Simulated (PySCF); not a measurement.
**One shape, several levels: C5H12O (2-pentanol)**

We compute a comparison of 4 runs (HF/STO-3G, HF/3-21G, B3LYP/6-31G*, SCS-MP2/6-31G*) of C5H12O (2-pentanol). 

Program for the calculation: PySCF 2.14.0.

1 further run of the same task is left out (set aside as unsound or not needed).

**1. The structure to begin with**

The species is C5H12O (18 atoms), meant as a singlet with charge 0. As SMILES, `CCCC(C)O`. The C1–H7 distance was set to 1.420 Å, away from the relaxed value.

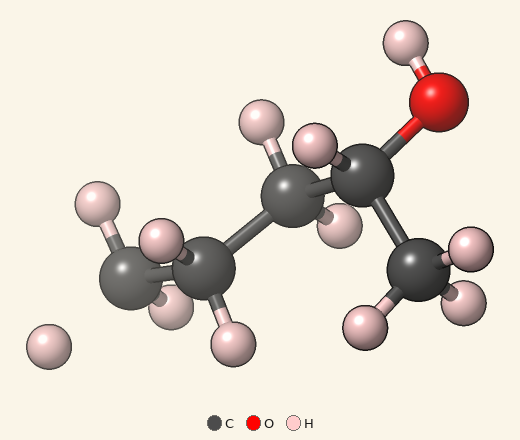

Viewed from a chosen angle; carbon dark grey, oxygen red, hydrogen pink.

**2. The energy at HF/STO-3G (run 1)**

The input, job.py:

```python
from pyscf import gto, scf

mol = gto.M(
    atom='''
C       -0.778382       2.191381      -0.152046
C       -0.430662       0.781661       0.294594
C        0.641088       0.141951      -0.573066
C        1.119588      -1.219979      -0.092256
C        0.043328      -2.280359      -0.125606
O        2.176148      -1.699879      -0.909706
H       -1.787470       2.764130       0.666550
H        0.096598       2.846011      -0.108726
H       -1.142872       2.198301      -1.183016
H       -0.090522       0.799591       1.336864
H       -1.333952       0.163951       0.279934
H        0.282878       0.039521      -1.604296
H        1.508328       0.815891      -0.612256
H        1.477298      -1.114429       0.945194
H        0.461678      -3.245119       0.165754
H       -0.362592      -2.374269      -1.136306
H       -0.771372      -2.038509       0.558674
H        2.849818      -1.016899      -0.961846
''',
    spin=0,
    max_memory=1860,
    charge=0,
    verbose=3,
    basis='sto-3g',
)

calc0 = scf.RHF(mol)
calc0.conv_tol = 1e-10
calc0.kernel()
if not calc0.converged:
    calc0 = calc0.newton().run(calc0.mo_coeff, calc0.mo_occ)

e_tot = calc0.e_tot
print('E = %.10f Eh' % e_tot)
```

Command:

```console
OMP_NUM_THREADS=1 python job.py
```

The log of the run:

```text
converged SCF energy = -267.810953438699
E = -267.8109534387 Eh
```

Wall time 1.2 s (1 thread of Intel Xeon at 2.70GHz, shared host); peak memory 0.1 GiB.

**3. A single-point energy at HF/3-21G (run 2)**

The input, job.py:

```python
from pyscf import gto

system = gto.M(
    atom='''
C     -1.470929     4.141110    -0.287325
C     -0.813833     1.477125     0.556702
C      1.211481     0.268249    -1.082938
C      2.115715    -2.305426    -0.174339
C      0.081878    -4.309254    -0.237361
O      4.112324    -3.212306    -1.719095
H     -3.377829     5.223449     1.259597
H      0.182544     5.378181    -0.205462
H     -2.159715     4.154187    -2.235576
H     -0.171062     1.511008     2.526307
H     -2.520804     0.309822     0.528999
H      0.534562     0.074684    -3.031680
H      2.850327     1.541811    -1.156996
H      2.791689    -2.105966     1.786158
H      0.872445    -6.132386     0.313230
H     -0.685200    -4.486718    -2.147307
H     -1.457682    -3.852224     1.055741
H      5.385376    -1.921661    -1.817626
''',
    spin=0,
    max_memory=1860,
    basis='3-21g',
    verbose=4,
    unit='bohr',
)

mf = system.RHF()
mf.conv_tol = 1e-10
mf.kernel()
if not mf.converged:
    mf = mf.newton().run(mf.mo_coeff, mf.mo_occ)

energy = mf.e_tot
print('Final energy', energy)
```

Command:

```console
OMP_NUM_THREADS=1 python job.py
```

The log of the run:

```text
PySCF version 2.14.0

[... 72 lines left out ...]
converged SCF energy = -269.642220590151
Final energy -269.6422205901506
```

Wall time 1.7 s (1 thread of Intel Xeon at 2.70GHz, shared host); peak memory 0.15 GiB.

**4. The energy at B3LYP/6-31G(d) (spherical functions) (run 3)**

The input, run.py:

```python
from pyscf import gto, dft

system = gto.Mole()
system.atom = '''
C     -0.778382     2.191381    -0.152046
C     -0.430662     0.781661     0.294594
C      0.641088     0.141951    -0.573066
C      1.119588    -1.219979    -0.092256
C      0.043328    -2.280359    -0.125606
O      2.176148    -1.699879    -0.909706
H     -1.787470     2.764130     0.666550
H      0.096598     2.846011    -0.108726
H     -1.142872     2.198301    -1.183016
H     -0.090522     0.799591     1.336864
H     -1.333952     0.163951     0.279934
H      0.282878     0.039521    -1.604296
H      1.508328     0.815891    -0.612256
H      1.477298    -1.114429     0.945194
H      0.461678    -3.245119     0.165754
H     -0.362592    -2.374269    -1.136306
H     -0.771372    -2.038509     0.558674
H      2.849818    -1.016899    -0.961846
'''
system.basis = '6-31g*'
system.max_memory = 1860
system.charge = 0
system.verbose = 4
system.build()

mf = dft.RKS(system)
mf.xc = 'b3lyp'
mf.conv_tol = 1e-10
mf.grids.level = 5
mf.kernel()
if not mf.converged:
    mf = mf.newton().run(mf.mo_coeff, mf.mo_occ)

e_tot = mf.e_tot
print('E(%s) = %.9f' % ('B3LYP', e_tot))
```

Command:

```console
OMP_NUM_THREADS=1 python run.py
```

The log of the run:

```text
PySCF version 2.14.0

[... 88 lines left out ...]
converged SCF energy = -272.938261876317
E(B3LYP) = -272.938261876
```

Run time: 46 s. Hardware: 1 thread of Intel Xeon at 2.70GHz, shared host; peak memory 0.59 GiB.

**5. The energy at SCS-MP2/6-31G(d) (spherical functions) (run 4)**

The input, calc.py:

```python
from pyscf import gto, mp

molecule = gto.M(
    atom='''
C     -1.470929     4.141110    -0.287325
C     -0.813833     1.477125     0.556702
C      1.211481     0.268249    -1.082938
C      2.115715    -2.305426    -0.174339
C      0.081878    -4.309254    -0.237361
O      4.112324    -3.212306    -1.719095
H     -3.377829     5.223449     1.259597
H      0.182544     5.378181    -0.205462
H     -2.159715     4.154187    -2.235576
H     -0.171062     1.511008     2.526307
H     -2.520804     0.309822     0.528999
H      0.534562     0.074684    -3.031680
H      2.850327     1.541811    -1.156996
H      2.791689    -2.105966     1.786158
H      0.872445    -6.132386     0.313230
H     -0.685200    -4.486718    -2.147307
H     -1.457682    -3.852224     1.055741
H      5.385376    -1.921661    -1.817626
''',
    verbose=3,
    unit='bohr',
    max_memory=1860,
    basis='6-31g*',
    spin=0,
)

calc0 = molecule.RHF()
calc0.conv_tol = 1e-10
calc0.kernel()
if not calc0.converged:
    calc0 = calc0.newton().run(calc0.mo_coeff, calc0.mo_occ)

pt = mp.MP2(calc0, frozen=6).run()
e_tot = calc0.e_tot + 1.2 * pt.e_corr_os + pt.e_corr_ss / 3
print('E = %.10f Eh' % e_tot)
```

Command:

```console
OMP_NUM_THREADS=1 python calc.py
```

The log of the run:

```text
converged SCF energy = -271.138356011215
E(RMP2) = -271.97203779986  E_corr = -0.833681788644998
E(SCS-RMP2) = -271.96402588522  E_corr = -0.825669874004806
E = -271.9640258852 Eh
```

It took 5.1 s on 1 thread of Intel Xeon at 2.70GHz, shared host; peak memory 0.34 GiB.

**6. All runs side by side**

| run | level | integration grid | frozen core orbitals | energy (Eh) | dipole moment (D) of the reference | HOMO energy (eV) | LUMO energy (eV) | wall time |
| --- | --- | --- | --- | --- | --- | --- | --- | --- |
| 1 | HF/STO-3G | – | – | -267.810953 | 1.31 | -9.23 | 11.90 | 1.2 s |
| 2 | HF/3-21G | – | – | -269.642221 | 1.63 | -11.21 | 6.06 | 1.7 s |
| 3 | B3LYP/6-31G* (spherical functions) | 5 | – | -272.938262 | 1.26 | -7.05 | 1.52 | 46 s |
| 4 | SCS-MP2/6-31G* (spherical functions) | – | 6 | -271.964026 | 1.44 | -11.44 | 5.54 | 5.1 s |

**7. Summary of results**

| quantity | value |
| --- | --- |
| run 4: total energy | -271.96403 Eh |
| run 4: dipole moment (Hartree–Fock density) | 1.44 D |
| run 4: HOMO energy (Hartree–Fock orbitals) | -11.44 eV |
| run 4: LUMO energy (Hartree–Fock orbitals) | 5.54 eV |
| run 4: HOMO–LUMO gap (Hartree–Fock orbitals) | 16.98 eV |
| run 4: correlation energy (6 core orbitals frozen) | -825.7 mEh |

What this shows: Over runs 1, 2, 3 the dipole moment (its size) runs from 1.26 D (B3LYP/6-31G*) to 1.63 D (HF/3-21G). The two ends differ in method and basis. Over runs 1, 2, 3 the HOMO–LUMO gap runs from 8.57 eV (B3LYP/6-31G*) to 21.13 eV (HF/STO-3G). In run 1 the basis is minimal, so the values are rough. All runs together took 54 s, the longest 46 s.
